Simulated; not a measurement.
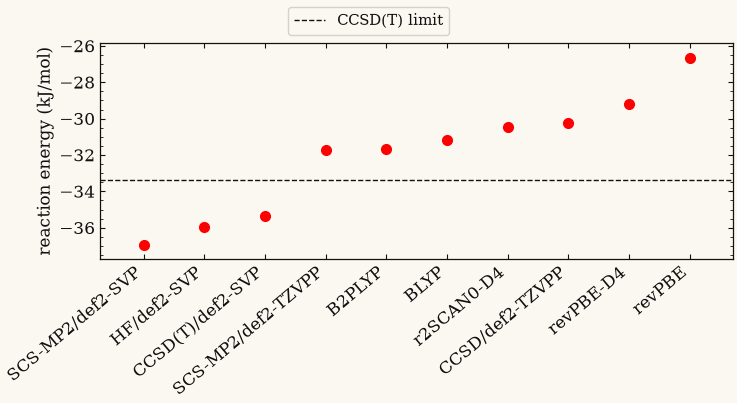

Electronic reaction energy of SbNH₄ ([NH2][SbH2]) + SiH₄O (O[SiH3]) → SiSbH₅O ([SiH3][O][SbH2]) + NH₃ (N) (SMILES in brackets) at several levels (functionals in def2-TZVPP unless a basis is named), isolated molecules at PBE0-D4 triple-zeta geometries, minima by their frequencies, no zero-point or thermal terms. The line is frozen-core CCSD(T) at the basis limit (MP2 extrapolated from triple and quadruple zeta, plus CCSD(T) less MP2 in a smaller set). B2PLYP holds a correlation term that converges slowly with the basis, so part of the distance to the limit is basis error. No dispersion term is added to B2PLYP, BLYP and revPBE. The distance of SCS-MP2/def2-SVP, HF/def2-SVP, CCSD(T)/def2-SVP, SCS-MP2/def2-TZVPP and CCSD/def2-TZVPP to the limit includes basis error. Core potentials past Kr.

Q: What range do the values span, the line included?

A: From −36.9 kJ/mol (SCS-MP2/def2-SVP) to −26.7 kJ/mol (revPBE).

Q: Which level comes closest to the line (CCSD(T) limit), and which misses most?

A: Closest SCS-MP2/def2-TZVPP (−31.7 kJ/mol), against −33.4 kJ/mol; farthest revPBE (−26.7 kJ/mol).

Note: outer-core shells are correlated without core-valence functions, which makes the correlated values less sure; spin-orbit coupling is left out, and with Sb it can shift these values.
